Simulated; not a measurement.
# Pair distributions of amorphous TiO₁.₈₃

Amorphous TiO₁.₈₃ at 3.68 g/cm³. 68 atoms were held at 3200 K for 0.7 ps with the machine-learned potential MACE-MP-0b2 and cooled to 300 K within 2.7 ps, which gives the atoms little time to settle. After that cell and atoms were relaxed with PBE. g(r) compares the number of pairs at each distance with that of a uniform spread of atoms, here smoothed by 0.09 Å.

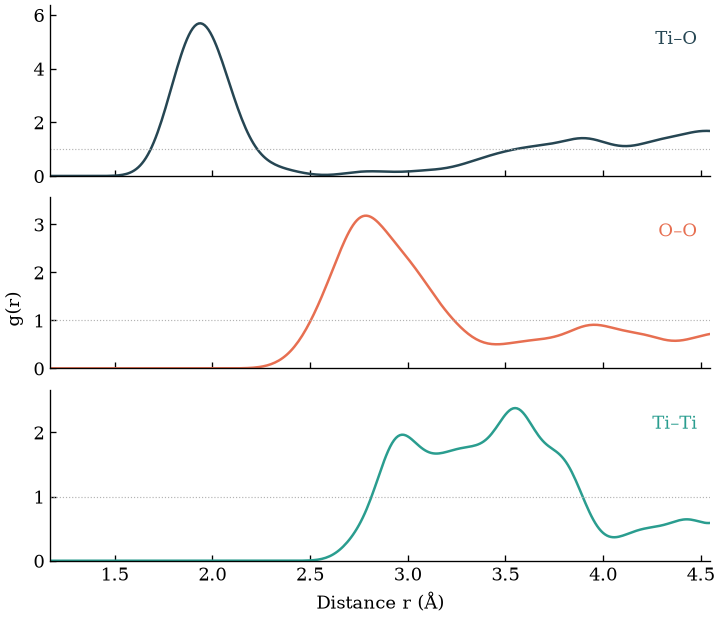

**Whose first peak comes first?** Ti–O, at 1.94 Å.

**How many O neighbours has a Ti atom, and does the number depend on a cutoff?** The Ti–O bonds average 1.98 Å, with a spread of 0.13 Å. Any cutoff between 2.45 and 2.72 Å counts the same neighbours: 5.38 for each Ti atom on average.

Unless a measurement is named, the values are calculated.

Run time: 3.1 min on 4 threads of Arm Neoverse V1, shared host (cell relaxation, PBE, Ti6O11, 68 atoms, k-mesh 1×1×1, cutoff 420 eV).
